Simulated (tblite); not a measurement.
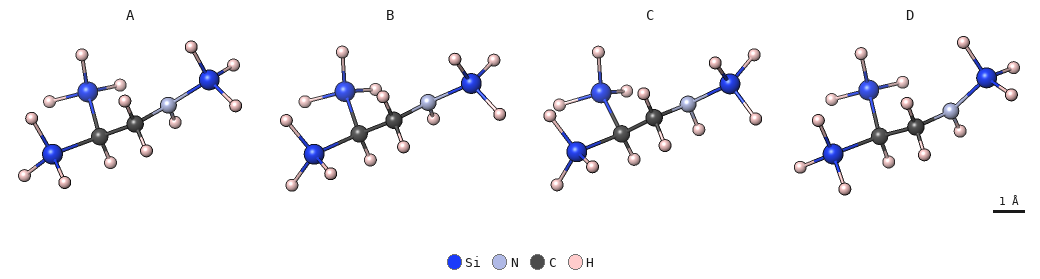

4 geometries from one relaxation of C2H13NSi3, in shuffled order. A ball-and-stick model, seen from a free direction.

Method: GFN2-xTB geometry optimisation, gas phase (tblite 0.8.0). 

Put them in the order of the run, from the start to the converged end.

C, B, A, D. They are steps 0, 28, 59, 101, at +13.7 kcal/mol, +1.82 kcal/mol, +0.58 kcal/mol relative to the last. The largest move after the best rigid fit is that of an H atom, 1.18 Å. Largest moves by element: H 1.18 Å, C 0.31 Å, Si 0.30 Å, N 0.27 Å. Near-neighbour distances that change, for instance: N–Si 1.801 → 1.716 Å, C–Si 1.866 → 1.908 Å, H–N 1.049 → 1.009 Å, C–H 1.126 → 1.103 Å. Bond angles that change, for instance: Si–N–C 112.2° → 123.7°, Si–N–H 108.8° → 118.3°, N–Si–H 106.8° → 115.2°. Among other motions, groups turn about C–Si by about 25°. Over 101 geometry steps the energy falls by 13.7 kcal/mol. The run took 1.1 s on 1 thread of Intel(R) Xeon(R) Processor @ 2.70GHz, with other jobs on the host.
